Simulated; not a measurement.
# Single-point calculation, with input and output: Sn

Sn (2 atoms in the cell), set up with DFT, PBEsol, PAW with the program's default frozen-core files, scalar-relativistic.

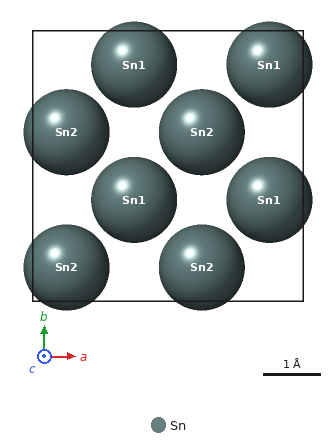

Figure 1. The structure (spheres-only view of the cell 4 times as large as that of the calculation, set on its symmetry axes, along the c axis; atoms are numbered from 1 in the order of the input). An atom can appear more than once, as a periodic image.

Input
```yaml
crystal:
  lattice:
    - [0.0, 2.4101422642, 2.4101422642]
    - [2.4101422642, 0.0, 2.4101422642]
    - [2.4101422642, 2.4101422642, 0.0]
  atoms:
    - { symbol: Sn, position: [-0.125, -0.125, -0.125] }
    - { symbol: Sn, position: [0.125, 0.125, 0.125] }
kpoints:
  mp_grid: { grid: [10, 10, 10] }
  band_path:
    path:
      - [0.0, 0.0, 0.0]
      - [0.5, 0.0, 0.5]
      - [0.625, 0.25, 0.625]
      - [0.375, 0.375, 0.75]
      - [0.0, 0.0, 0.0]
      - [0.5, 0.5, 0.5]
      - [0.5, 0.25, 0.75]
      - [0.5, 0.0, 0.5]
    npoints: 8
scf:
  occupations: { method: fermi_dirac, width: 0.1 }
  max_iter: 75
hamiltonian:
  xcs: pbesol
  pseudopotentials: { kind: paw }
output:
  forces: true
  stress: true
  eigenvalues: true
  populations: true
```

Launched with:
```bash
dft run input.yaml --threads 1 --pin off --max-ram 2048MiB --backend cpu --events-out ev --progress --plain --runs-dir out
```

The program's output
```
Error: YAML parse error: error: line 26 column 3: unknown field `xcs`, expected one of xc, dispersion, noncollinear_xc, pseudopotentials, hubbard, deformation_potential_offset, integrals
  --> <input>:26:3
   |
24 |   max_iter: 75
25 | hamiltonian:
26 |   xcs: pbesol
   |   ^ unknown field `xcs`, expected one of xc, dispersion, noncollinear_xc, pseudopotentials, hubbard, deformation_potential_offset, integrals
27 |   pseudopotentials: { kind: paw }
28 | output:
   |
```

What the run reported

- outcome: refused by the program
- space group (tolerance 0.01 Å): Fd-3m (227)
- hardware: 1 thread of Arm Neoverse V1, 112 GiB of memory available, shared host

What went wrong

The input was spoiled on purpose: a misspelt key (`hamiltonian.xc`). The program refused the input: “YAML parse error: error: line 26 column 3: unknown field `xcs`, expected one of xc, dispersion, noncollinear_xc, pseudopotentials, hubbard, deformation_potential_offset, integrals --> <input>:26:3 | 24 | max_iter: 75 25 | hamiltonian: 26 | xcs: pbesol | ^ unknown field `xcs`, expected one of xc, dispersion, …”

Time and hardware: the run behind this (2 atoms in its input) lasted 0.03 s of wall time on one thread of Arm Neoverse V1. The machine was shared, so the time is rough. The program was a development build.
